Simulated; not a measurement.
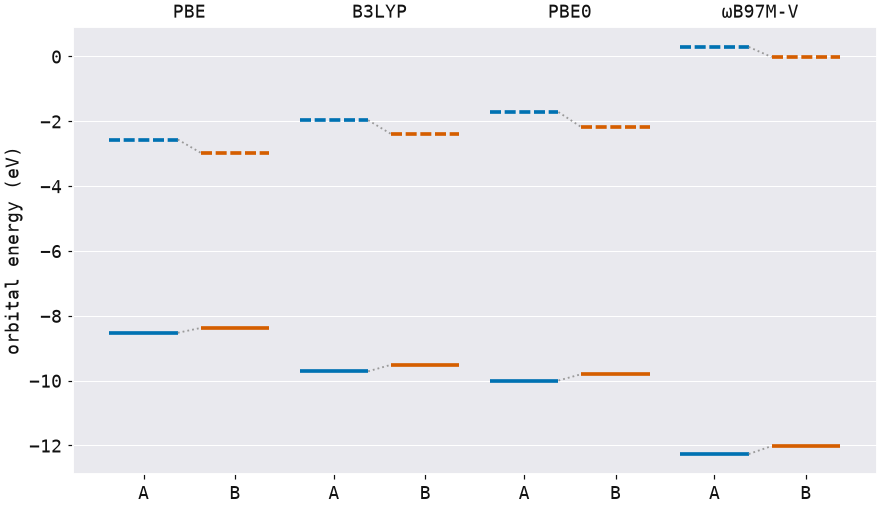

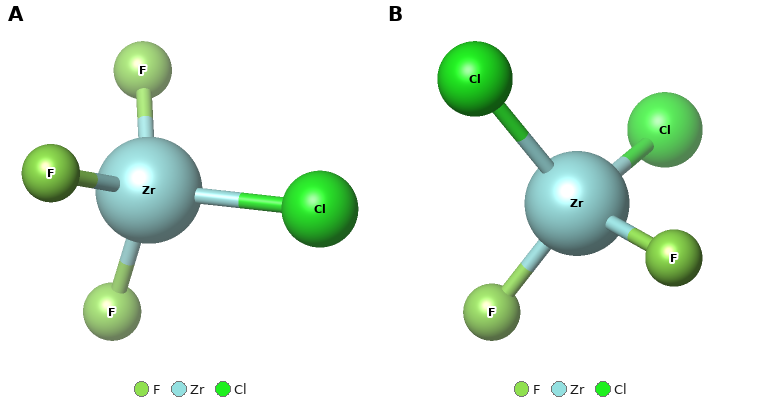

One change: A, ZrClF₃ (SMILES [F][Zr]([F])([F])[Cl]), becomes B, ZrCl₂F₂ (SMILES [F][Zr]([F])([Cl])[Cl]). F on Zr is replaced by Cl. HOMO (solid) and LUMO (dashed) computed in def2-TZVPP at PBE0-D4/def2-TZVP geometries, both minima by their frequencies, gas phase. Empty levels above zero depend strongly on the basis.

### What does the change do to HOMO and LUMO?

PBE: the HOMO rises by 0.15 eV, the LUMO falls by 0.41 eV, and the separation goes from 5.96 to 5.40 eV. B3LYP: the HOMO rises by 0.20 eV, the LUMO falls by 0.42 eV, and the separation goes from 7.75 to 7.12 eV. PBE0: the HOMO rises by 0.20 eV, the LUMO falls by 0.46 eV, and the separation goes from 8.28 to 7.62 eV. ωB97M-V: the HOMO rises by 0.25 eV, the LUMO falls by 0.31 eV, and the separation goes from 12.56 to 12.00 eV.

### Do the functionals agree on the effect?

They agree on the direction for both levels; the HOMO shift lies between 0.15 and 0.25 eV and the LUMO shift between −0.46 and −0.31 eV, while the separations themselves differ by up to 6.6 eV between functionals.

Known limits of this run: core potentials past krypton.
